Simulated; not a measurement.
**Geometry relaxation of SiH2Cl2O**

- system: SiH2Cl2O
- method: RKS PBE0/6-31G*

The input holds or restrains some coordinates. It belongs to a series of runs on one base structure; here: pulled along the bonds that form and break, towards end B. Figures and captions count atoms from 1; the log counts them from 0 in places.

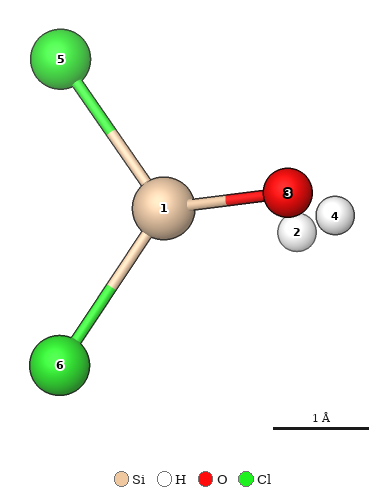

The input geometry (ball-and-stick view, seen at a tilt; atoms are numbered from 1 in the order of the input). Bond lengths as drawn: Cl–Si 1.99 Å and O–Si 1.55 Å.

## Key numbers

```csv
quantity,value
outcome,converged under the restraints of the input
total energy,−34988.7891 eV
mean-field energy,−34988.7891 eV
"largest force (length of the vector) at the end, held atoms and coordinates included",2.333 eV/Å
hardware,"2 threads of Intel Xeon (Sapphire Rapids), 16 GiB of memory available, shared host"
wall time,10 s (CPU time 19 s)
peak memory,0.17 GiB
```

## The input
```yaml
crystal:
  periodic: [false, false, false]
  atoms:
    - { symbol: Si, position_ang: [0.1909, 0.3904, 0.0456] }
    - { symbol: H, position_ang: [-0.924, -1.1131, 0.1735] }
    - { symbol: O, position_ang: [0.7742, -0.6489, -0.95] }
    - { symbol: H, position_ang: [-0.2235, -1.3178, -0.4895] }
    - { symbol: Cl, position_ang: [-0.8659, 1.9507, -0.5827] }
    - { symbol: Cl, position_ang: [1.0483, 0.7387, 1.803] }
basis:
  gaussian: { orbitals: "6-31G*" }
hamiltonian:
  xc: pbe0
relax:
  f_tol: 0.15
  max_steps: 25
  restrain:
    - { distance: [3, 1], at: 0.62, k: 30.0 }
    - { distance: [0, 1], at: 2.72, k: 30.0 }
    - { distance: [3, 2], at: 2.27, k: 30.0 }
```

Command:
```bash
dft run input.yaml --threads 2 --pin off --max-ram 3072MiB --backend cpu --events-out ev --progress --plain --runs-dir out
```

## Output
```
The last accepted step is kept in [file] (removed where the run ends without a failure and the disk answers)
Engine: dft, x86_64-unknown-linux-gnu
Functional definition: PBE0
  parameter a = 0.25
  parameter kappa = 0.804
  parameter beta = 0.06672455060314922
  exchange = (1 - a)*pbe_x(kappa = kappa, mu = beta*pi^2/3) + a*exact_x
  correlation = pbe_c(beta = beta)
759 factors; integrals over basis functions are off by at most 4.5e-4 eV
mean field evaluation 1: about -34982.2460 eV, gradient 5.5e1 eV
mean field evaluation 2: about -34955.9247 eV, gradient 1.2e2 eV
mean field evaluation 4: about -34987.8142 eV, gradient 4.2e0 eV
mean field evaluation 8: about -34987.8786 eV, gradient 3.7e-2 eV
mean field -34987.87858002 eV, -1285.7808221800 hartree, gradient 6.0e-5 eV, S^2 0.000000; 0 other end points of the search recorded, 0 dependent functions left out
the calculation of the forces begins
reference -34987.87860215 eV, -1285.7808229930 hartree; 29, 29 occupied and 47, 47 virtual orbitals, 759 factors
relax step   1: F+E_penalty+E_count = -34987.87858002 eV  Δ(F+E_penalty+E_count) = +0.000e0 eV  max|allowed force component| = 1.844e0 eV/Å  E_restraint = 27.20214827 eV  max|allowed force component, restraints' pulls added| = 2.937e1 eV/Å  Δτ_max = 0.0000 Å  (25 SCF iters, accepted)
  distance H 3 - H 1 = 0.9860 Å
  distance Si 0 - H 1 = 1.8761 Å
  distance H 3 - O 2 = 1.2864 Å
these checks for a lower state are left out or cut short: starts, cluster_reference, orbital_swaps, neighbouring_geometries, increment
759 factors; integrals over basis functions are off by at most 6.2e-4 eV
mean field evaluation 16: about -34986.5872 eV, gradient 1.4e1 eV
mean field -34987.99085705 eV, -1285.7849482845 hartree, gradient 2.1e-5 eV, S^2 0.000000; 0 other end points of the search recorded, 0 dependent functions left out
the calculation of the forces begins
reference -34987.99087975 eV, -1285.7849491190 hartree; 29, 29 occupied and 47, 47 virtual orbitals, 759 factors
relax step   2: F+E_penalty+E_count = -34987.99085705 eV  Δ(F+E_penalty+E_count) = -1.123e-1 eV  max|allowed force component| = 2.798e0 eV/Å  E_restraint = 10.58248041 eV  max|allowed force component, restraints' pulls added| = 2.103e1 eV/Å  Δτ_max = 0.1922 Å  (34 SCF iters, accepted)
  distance H 3 - H 1 = 0.8338 Å
  distance Si 0 - H 1 = 2.2128 Å
  distance H 3 - O 2 = 1.6356 Å
these checks for a lower state are left out or cut short: starts, cluster_reference, orbital_swaps, neighbouring_geometries, increment
759 factors; integrals over basis functions are off by at most 9.4e-4 eV
mean field -34988.39960350 eV, -1285.7999694395 hartree, gradient 1.6e-5 eV, S^2 0.000000; 0 other end points of the search recorded, 0 dependent functions left out
the calculation of the forces begins
reference -34988.39962625 eV, -1285.7999702755 hartree; 29, 29 occupied and 47, 47 virtual orbitals, 759 factors
relax step   3: F+E_penalty+E_count = -34988.39960350 eV  Δ(F+E_penalty+E_count) = -4.087e-1 eV  max|allowed force component| = 2.865e0 eV/Å  E_restraint = 2.43402634 eV  max|allowed force component, restraints' pulls added| = 6.635e0 eV/Å  Δτ_max = 0.1949 Å  (34 SCF iters, accepted)
  distance H 3 - H 1 = 0.6793 Å
  distance Si 0 - H 1 = 2.4525 Å
  distance H 3 - O 2 = 1.9747 Å
these checks for a lower state are left out or cut short: starts, cluster_reference, orbital_swaps, neighbouring_geometries, increment
759 factors; integrals over basis functions are off by at most 1.0e-3 eV
mean field evaluation 32: about -34988.3894 eV, gradient 8.2e0 eV
mean field -34988.73629349 eV, -1285.8123425685 hartree, gradient 1.4e-5 eV, S^2 0.000000; 0 other end points of the search recorded, 0 dependent functions left out
the calculation of the forces begins
reference -34988.73631618 eV, -1285.8123434025 hartree; 29, 29 occupied and 47, 47 virtual orbitals, 759 factors
relax step   4: F+E_penalty+E_count = -34988.73629349 eV  Δ(F+E_penalty+E_count) = -3.367e-1 eV  max|allowed force component| = 1.904e0 eV/Å  E_restraint = 0.07836634 eV  max|allowed force component, restraints' pulls added| = 9.702e-1 eV/Å  Δτ_max = 0.1942 Å  (29 SCF iters, accepted)
  distance H 3 - H 1 = 0.6918 Å
  distance Si 0 - H 1 = 2.7227 Å
  distance H 3 - O 2 = 2.2622 Å
these checks for a lower state are left out or cut short: starts, cluster_reference, orbital_swaps, neighbouring_geometries, increment
759 factors; integrals over basis functions are off by at most 9.9e-4 eV
mean field -34988.73526885 eV, -1285.8123049136 hartree, gradient 2.2e-5 eV, S^2 0.000000; 0 other end points of the search recorded, 0 dependent functions left out
the calculation of the forces begins
reference -34988.73529160 eV, -1285.8123057497 hartree; 29, 29 occupied and 47, 47 virtual orbitals, 759 factors
relax step   5: F+E_penalty+E_count = -34988.73526885 eV  Δ(F+E_penalty+E_count) = +1.025e-3 eV  max|allowed force component| = 2.518e0 eV/Å  E_restraint = 0.05258737 eV  max|allowed force component, restraints' pulls added| = 1.135e0 eV/Å  Δτ_max = 0.0541 Å  (29 SCF iters, accepted)
  distance H 3 - H 1 = 0.6792 Å
  distance Si 0 - H 1 = 2.7205 Å
  distance H 3 - O 2 = 2.2690 Å
these checks for a lower state are left out or cut short: starts, cluster_reference, orbital_swaps, neighbouring_geometries, increment
759 factors; integrals over basis functions are off by at most 9.0e-4 eV
mean field -34988.79281898 eV, -1285.8144198418 hartree, gradient 2.0e-5 eV, S^2 0.000000; 0 other end points of the search recorded, 0 dependent functions left out
the calculation of the forces begins
reference -34988.79284162 eV, -1285.8144206739 hartree; 29, 29 occupied and 47, 47 virtual orbitals, 759 factors
relax step   6: F+E_penalty+E_count = -34988.79281898 eV  Δ(F+E_penalty+E_count) = -5.755e-2 eV  max|allowed force component| = 1.738e0 eV/Å  E_restraint = 0.09834198 eV  max|allowed force component, restraints' pulls added| = 2.839e-1 eV/Å  Δτ_max = 0.0927 Å  (28 SCF iters, accepted)
  distance H 3 - H 1 = 0.7001 Å
  distance Si 0 - H 1 = 2.7244 Å
  distance H 3 - O 2 = 2.2812 Å
these checks for a lower state are left out or cut short: starts, cluster_reference, orbital_swaps, neighbouring_geometries, increment
759 factors; integrals over basis functions are off by at most 9.3e-4 eV
mean field -34988.78905269 eV, -1285.8142814333 hartree, gradient 8.7e-6 eV, S^2 0.000000; 0 other end points of the search recorded, 0 dependent functions left out
the calculation of the forces begins
reference -34988.78907536 eV, -1285.8142822663 hartree; 29, 29 occupied and 47, 47 virtual orbitals, 759 factors
relax step   7: F+E_penalty+E_count = -34988.78905269 eV  Δ(F+E_penalty+E_count) = +3.766e-3 eV  max|allowed force component| = 1.861e0 eV/Å  E_restraint = 0.08809116 eV  max|allowed force component, restraints' pulls added| = 2.232e-2 eV/Å  Δτ_max = 0.0365 Å  (29 SCF iters, accepted)
  distance H 3 - H 1 = 0.6961 Å
  distance Si 0 - H 1 = 2.7230 Å
  distance H 3 - O 2 = 2.2789 Å
759 factors; integrals over basis functions are off by at most 9.3e-4 eV
mean field evaluation 64: about -34988.4161 eV, gradient 1.0e1 eV
```

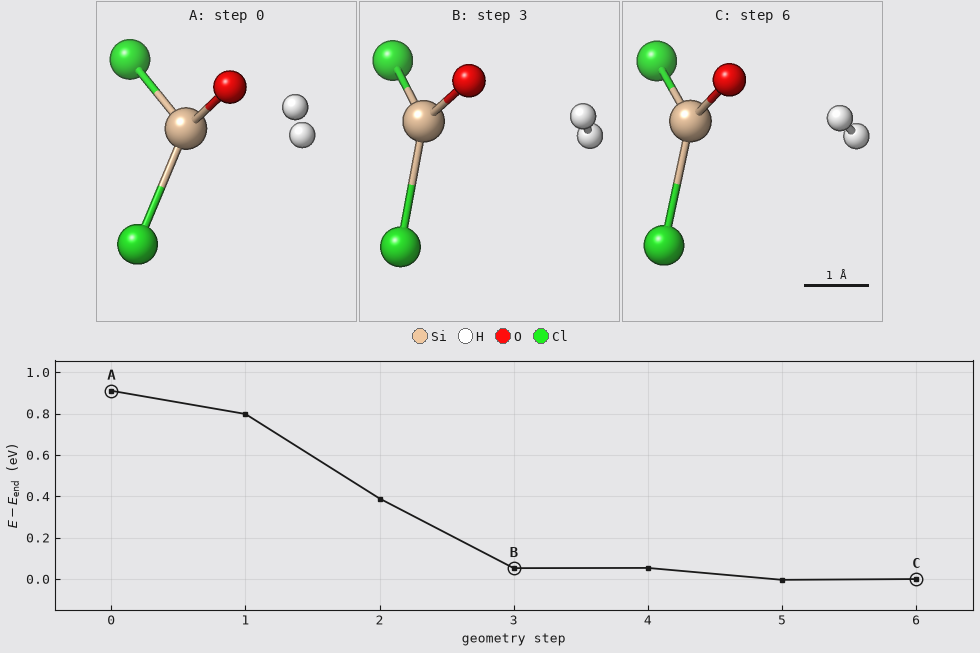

Frames of the restrained relaxation (ball-and-stick view, seen at a tilt) above the curves, on which the letters mark them (the first geometry is step 0 here and step 1 in the log).

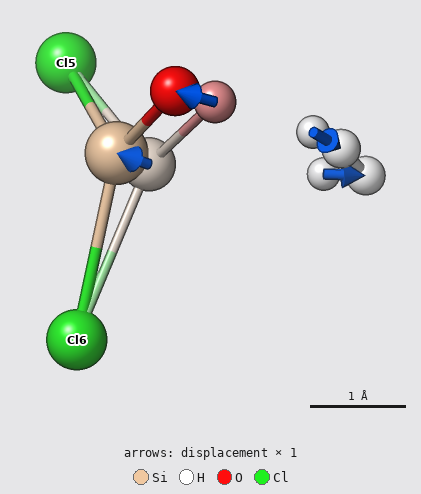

Start (faint) and end (solid) with the displacements as blue arrows, at true length (ball-and-stick view, seen at a tilt). The two geometries are laid on each other by the best rigid fit. Over 6 geometry steps the energy falls by 0.910 eV. The largest force component goes from 1.8 to 1.9 eV/Å. The largest moves after the best rigid fit, 0.51 Å, are those of O3 and H4. By element the largest moves are O 0.51 Å, H 0.50 Å, Si 0.44 Å, Cl 0.05 Å. Among the contacts that change: H2–H4 0.986 → 0.696 Å, Si1–O3 1.553 → 1.517 Å, Si1–Cl5 1.986 → 2.019 Å. New bonds form: H2–H4 (0.99 → 0.70 Å). Among the angles that change: O3–Si1–Cl6 121.5° → 125.7°, O3–Si1–Cl5 121.5° → 125.7°, Cl5–Si1–Cl6 111.8° → 108.6°. (Atoms are counted from 1 in the order of the input.)

```
mean field -34988.78905269 eV, -1285.8142814333 hartree, gradient 8.7e-6 eV, S^2 0.000000; 1 other end points of the search recorded, 0 dependent functions left out
the calculation of the forces begins
reference -34988.78907536 eV, -1285.8142822663 hartree; 29, 29 occupied and 47, 47 virtual orbitals, 759 factors
Total energy: -34988.78907536 eV, -1285.8142822663 hartree
Atom 0 at     0.540193     0.601874    -0.125356 Å, force     0.033725     0.063027     0.006397 eV/Å
Atom 1 at    -1.181542    -1.484257     0.187964 Å, force    -1.860780    -0.169126     1.397245 eV/Å
Atom 2 at     1.166566    -0.361429    -1.116201 Å, force     0.224213     0.134841    -0.110453 eV/Å
Atom 3 at    -0.629887    -1.452451    -0.235303 Å, force     1.586462    -0.045697    -1.286261 eV/Å
Atom 4 at    -0.903797     1.949416    -0.544661 Å, force     0.020101     0.001974     0.011630 eV/Å
Atom 5 at     1.008467     0.746846     1.833457 Å, force    -0.003722     0.014980    -0.018558 eV/Å
Dipole moment:    -0.247705     0.308117     0.354835 e Å
```

## Trajectory as extended XYZ (Å, eV, eV/Å), 7 frames, from step=1 to step=7
```
6
Properties=species:S:1:pos:R:3:forces:R:3 step=1 energy=-34987.87858
Si    0.1909    0.3904    0.0456   -1.5445  -1.8442   0.2892
H    -0.9240   -1.1131    0.1735   -0.7547   1.0467   1.1412
O     0.7742   -0.6489   -0.9500    1.0961  -1.1212  -1.4442
H    -0.2235   -1.3178   -0.4895    1.3104   1.0624  -0.5150
Cl   -0.8659    1.9507   -0.5827   -0.3561   0.6190  -0.1149
Cl    1.0483    0.7387    1.8030    0.2488   0.2373   0.6437
6
Properties=species:S:1:pos:R:3:forces:R:3 step=2 energy=-34987.99086
Si    0.3025    0.4937    0.0086    1.8669  -2.5420  -2.7978
H    -1.0076   -1.2836    0.1539    0.0918  -0.3827  -0.2633
O     0.9007   -0.5557   -1.0041    0.0930   2.0520   0.9692
H    -0.3799   -1.3659   -0.3888   -1.3011   0.0771   1.0765
Cl   -0.8720    1.9663   -0.5865   -0.7108   0.6088   0.0872
Cl    1.0563    0.7454    1.8168   -0.0398   0.1868   0.9282
6
Properties=species:S:1:pos:R:3:forces:R:3 step=3 energy=-34988.39960
Si    0.4122    0.5733   -0.0389    1.8410  -2.1100  -2.5553
H    -1.0527   -1.3856    0.1383   -2.8655  -0.0710   2.2519
O     1.0101   -0.4654   -1.0459   -0.3933   1.9107   1.2859
H    -0.5371   -1.4402   -0.3006    2.0362  -0.4450  -1.8499
Cl   -0.8840    1.9717   -0.5826   -0.5778   0.5266   0.0967
Cl    1.0515    0.7463    1.8297   -0.0407   0.1888   0.7707
6
Properties=species:S:1:pos:R:3:forces:R:3 step=4 energy=-34988.73629
Si    0.5676    0.6545   -0.1223   -0.0153  -0.6553  -0.3194
H    -1.1454   -1.4392    0.1859   -1.9038   0.2290   1.6393
O     1.1174   -0.3939   -1.0954    0.0921   0.8496   0.3567
H    -0.6425   -1.5546   -0.2750    1.5696  -0.4492  -1.4835
Cl   -0.9131    1.9772   -0.5490    0.2819  -0.0841   0.0940
Cl    1.0160    0.7559    1.8558   -0.0246   0.1101  -0.2871
6
Properties=species:S:1:pos:R:3:forces:R:3 step=5 energy=-34988.73527
Si    0.5345    0.6213   -0.1110    0.1272  -0.1000  -0.1437
H    -1.1647   -1.4838    0.1751   -2.5183  -0.0223   1.9992
O     1.1364   -0.3696   -1.0960    0.1636   0.3120   0.0277
H    -0.6393   -1.5044   -0.2548    2.2113  -0.1973  -1.8648
Cl   -0.9003    1.9762   -0.5590    0.1060  -0.0563   0.1148
Cl    1.0334    0.7604    1.8457   -0.0897   0.0639  -0.1331
6
Properties=species:S:1:pos:R:3:forces:R:3 step=6 energy=-34988.79282
Si    0.5230    0.5866   -0.1191    0.1997   0.1419  -0.0815
H    -1.1917   -1.5089    0.1822   -1.7383  -0.2982   1.2296
O     1.1777   -0.3504   -1.1192    0.1237   0.1297  -0.0324
H    -0.6264   -1.4192   -0.2209    1.4728   0.0759  -1.1294
Cl   -0.9034    1.9501   -0.5574    0.0268  -0.0580   0.0778
Cl    1.0207    0.7417    1.8343   -0.0847   0.0087  -0.0641
6
Properties=species:S:1:pos:R:3:forces:R:3 step=7 energy=-34988.78905
Si    0.5402    0.6019   -0.1254    0.0337   0.0630   0.0064
H    -1.1815   -1.4843    0.1880   -1.8608  -0.1691   1.3972
O     1.1666   -0.3614   -1.1162    0.2242   0.1348  -0.1105
H    -0.6299   -1.4525   -0.2353    1.5865  -0.0457  -1.2863
Cl   -0.9038    1.9494   -0.5447    0.0201   0.0020   0.0116
Cl    1.0085    0.7468    1.8335   -0.0037   0.0150  -0.0186
```
